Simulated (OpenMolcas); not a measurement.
Single-point calculation, with input and output: S2 (part 3 of 3)

S2 (sulfur dimer); M06-2X/cc-pVTZ, RKS (OpenMolcas 26.06). The geometry is that of the parent species in another charge or spin state.

Geometry of the input (Å):
```
S  0.0000  0.0000  0.0000
S  0.0000  0.0000  1.8892
```

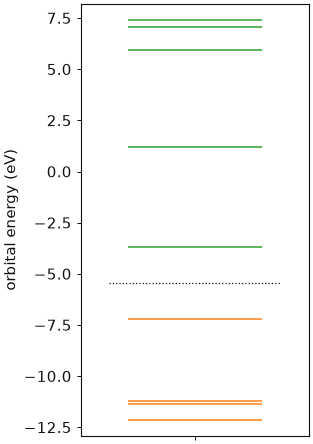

**Figure 1.** Orbital energies near the frontier; the dotted line parts filled from empty levels, and levels within 0.02 eV of each other stand side by side. Highest filled −7.22 eV, lowest empty −3.70 eV, 3.52 eV apart.

Results in brief:

- outcome: converged
- total energy: −796.332964 hartree
- basis functions: 68
- HOMO: −7.22 eV
- LUMO: −3.70 eV
- dipole moment: 0.00 debye
- hardware: 1 thread of Arm Neoverse V2, 24 GiB of memory available, shared host
- wall time: 99 s
- peak memory: 0.41 GiB
